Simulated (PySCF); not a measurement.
# Run report: C2H5B, polarizability calculation

System: C2H5B, SMILES BC=C.
Method: PBE/6-31G*, RKS (PySCF 2.14.0).

The geometry comes from this level: PBE0-D4/def2-TZVP.

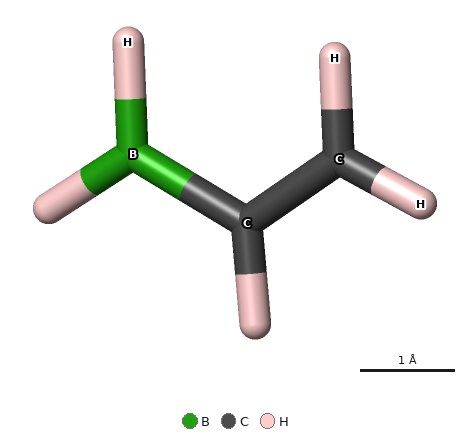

*The input geometry (stick view, seen at a tilt).*

The input (input.py):
```python
import numpy
from pyscf import gto, dft
from pyscf.prop.polarizability import rks

molecule = gto.M(
    atom='''
B     -0.619200     0.876300    -0.693900
C      0.322000     0.273500     0.357500
C      0.459500    -1.054300     0.465500
H     -1.226400     0.135900    -1.414800
H     -0.762800     2.058300    -0.813400
H      0.897400     0.899500     1.037300
H     -0.092700    -1.722500    -0.189400
H      1.114300    -1.523800     1.195500
''',
    max_memory=1860,
    basis='6-31g*',
    verbose=3,
)

myscf = dft.RKS(molecule, xc='pbe')
myscf.grids.level = 4
myscf.conv_tol = 1e-06
myscf.kernel()

energy = myscf.e_tot
print('E(%s) = %.9f' % ('PBE', energy))
pol = rks.Polarizability(myscf)
alpha = pol.polarizability()
print('isotropic polarizability %.4f bohr^3' % (numpy.trace(alpha) / 3))
alpha_w = pol.polarizability_with_freq(freq=0.0774)
```

Hardware: 1 thread of Arm Neoverse V1, 24 GiB of memory available, shared host.

Launch command:
```bash
OMP_NUM_THREADS=1 python input.py
```

What the program printed:
```
converged SCF energy = -103.851723989359
E(PBE) = -103.851723989
isotropic polarizability 33.5466 bohr^3
```

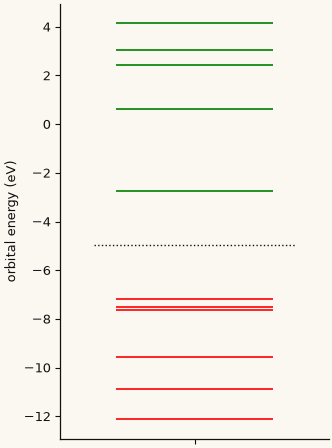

*Orbital energies near the frontier; the dotted line parts filled from empty levels, and levels within 0.02 eV of each other stand side by side.*

Highest filled −7.17 eV, lowest empty −2.73 eV, 4.44 eV apart.

Key numbers:

```csv
quantity,value
outcome,converged
total energy,−103.851724 hartree
basis functions,52
HOMO,−7.17 eV
LUMO,−2.73 eV
dipole moment,1.48 D
wall time,2.2 min
peak memory,0.33 GiB
```
